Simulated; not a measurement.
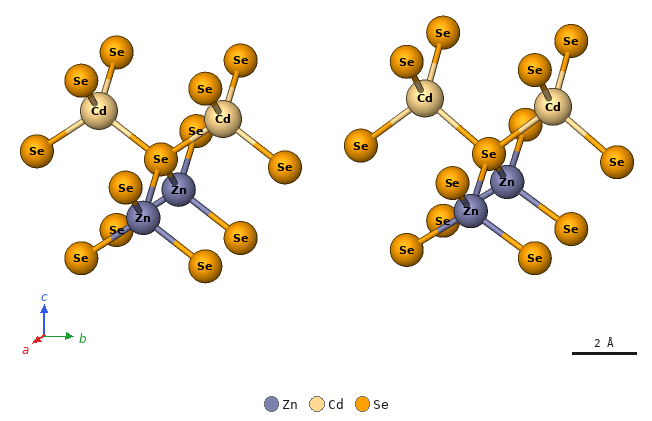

Two geometries of a crystal of Zn₃Cd₂Se₅ (a generated structure, set up in I-4m2) (coarse preliminary run), drawn at one scale. One is the start of a relaxation, the other its converged end. The picture is a ball-and-stick view of the atoms within 4.2 Å of the atom that moves most (axes of the conventional cell (2 times the calculation's cell)), seen slightly off an axis. Lengths and directions refer to the drawn axes.

The calculation used DFT PBE, scalar-relativistic, plane waves, PAW. Set-up: plane-wave cutoff 420 eV; k-point mesh 6 × 6 × 6; occupations gaussian; smearing width 0.1 eV; no spin polarisation; cell and atoms relaxed; force threshold 0.04 eV/Å; at most 70 steps.

Question: Which one is relaxed?

Answer: The right one is the relaxed one. The largest moves relative to the cell, 0.22 Å, are those of Se atoms. By element the largest moves are Se 0.22 Å, Zn 0.10 Å, Cd 0.05 Å. Cell: a = b 4.041 → 4.173 Å (+3.3 %), c 28.572 → 29.703 Å (+4.0 %). Volume +10.9 %. Near-neighbour distances that change, for instance: Cd–Se 2.474 → 2.661 Å, Se–Zn 2.474 → 2.503 Å. Among the angles between lasting bonds that change: Se–Cd–Se 109.5° → 103.3°, Cd–Se–Cd 109.5° → 103.3°, Zn–Se–Zn 109.5° → 113.4°. The space group stays I-4m2 (No. 119). After 2 accepted moves (3 points after the start) the energy has fallen by 107 meV per atom. Largest force component: 1.7 eV/Å at the start, 0.0065 eV/Å at the end. Pressure: 7.95 GPa at the start and 0.06 GPa at the end. The SCF was repeated once at an unchanged geometry on a basis and grid sized afresh for the cell, which shifted the energy by 0.7 meV per atom at most. Cost: 4.6 min on 4 threads of Intel(R) Xeon(R) Processor @ 2.50GHz (Skylake/Cascade Lake), with other jobs on the host, peak memory 1.1 GiB.
